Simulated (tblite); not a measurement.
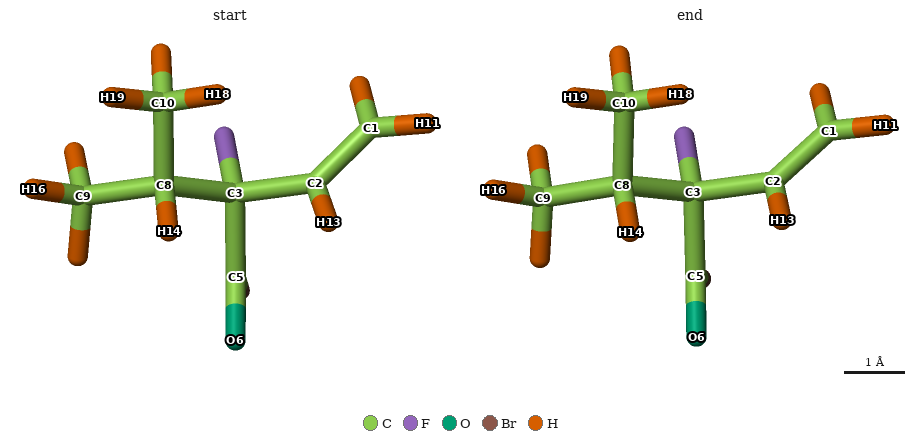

The structure of C7H10BrFO before (left) and after (right) a relaxation, at one scale.

Style: stick. Shown from a free direction.

Theory: GFN2-xTB geometry optimisation, gas phase (tblite). 

**What changed between the two?**

The Br atom moves most after the best rigid fit: 0.20 Å. Largest moves by element: Br 0.20 Å, H 0.14 Å, O 0.07 Å, C 0.06 Å. F stays in place. Near-neighbour distances that change, for instance: C–O 1.235 → 1.184 Å, C–C 1.356 → 1.319 Å, Br–C 1.919 → 1.941 Å, C–H 1.094 → 1.077 Å. Bond angles that change, for instance: C–C–Br 119.7° → 114.0°, C–C–H 117.6° → 122.7°, O–C–Br 115.2° → 119.9°. The energy falls by 6.06 kcal/mol in 58 geometry steps.
